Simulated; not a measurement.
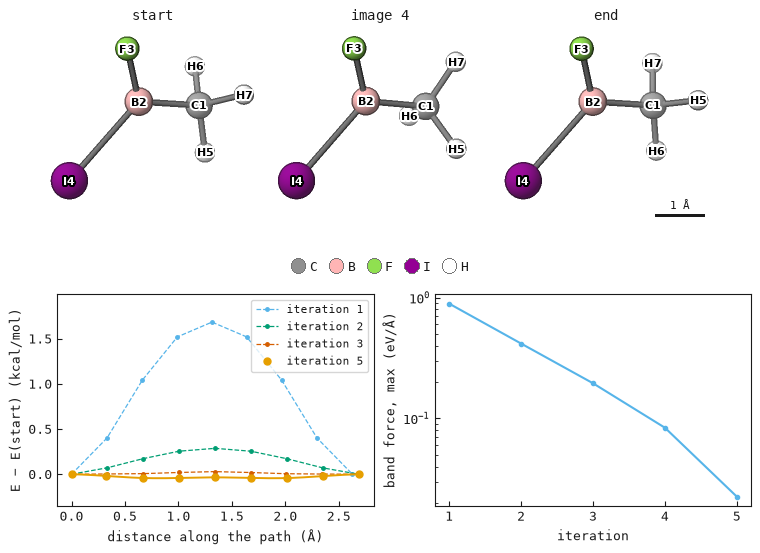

NEB run on CH3BFI. Images are numbered from 0 (start) to 8 (end). The plot follows the band through its iterations. A ball-and-stick model, seen at a tilt.

The calculation used RKS B3LYP-D4/def2-SVP.

The input:
```yaml
crystal:
  periodic: [false, false, false]
  atoms:
    - { symbol: C, position_ang: [0.055827, 0.758539, -0.018318] }
    - { symbol: B, position_ang: [0.083767, -0.794399, 0.111371] }
    - { symbol: F, position_ang: [0.921891, -1.38861, 0.940137] }
    - { symbol: I, position_ang: [-1.222363, -2.098033, -1.019462] }
    - { symbol: H, position_ang: [-0.648997, 1.139812, -0.767271] }
    - { symbol: H, position_ang: [-0.200217, 1.192709, 0.965547] }
    - { symbol: H, position_ang: [1.071292, 1.121981, -0.257704] }
basis:
  gaussian: { orbitals: def2-SVP }
hamiltonian:
  xc: b3lyp
  dispersion: d4
neb:
  order_check: false
  images: 7
  f_tol: 0.05
  max_iterations: 47
  initial_path: idpp
  final_atoms:
    - { symbol: C, position_ang: [0.0331845, 0.75768886, 0.04433775] }
    - { symbol: B, position_ang: [0.14604287, -0.79352575, -0.05971124] }
    - { symbol: F, position_ang: [1.32422706, -1.37956164, -0.16433604] }
    - { symbol: I, position_ang: [-1.57484679, -2.106428, -0.0533155] }
    - { symbol: H, position_ang: [0.46313181, 1.20761091, -0.8693163] }
    - { symbol: H, position_ang: [-0.98936334, 1.13251951, 0.17427879] }
    - { symbol: H, position_ang: [0.65882389, 1.11369511, 0.88236254] }
```

Run as
```bash
dft run input.yaml --threads 1 --pin off --max-ram 2048MiB --backend cpu --events-out ev --progress --plain --runs-dir out
```

Question: How did the profile develop, and is the result final?

Answer: The run is converged, with reservations. The band converged in 5 iterations. The largest component of the band force went from 0.89 to 0.022 eV/Å. The first iteration put the highest image at 1.68 kcal/mol. No barrier shows: the energy is highest at the end, and the end lies 0.00 kcal/mol above the start.

Cost: 2.6 min on 1 thread of Arm Neoverse V1, on a shared host, peak memory 0.18 GiB.
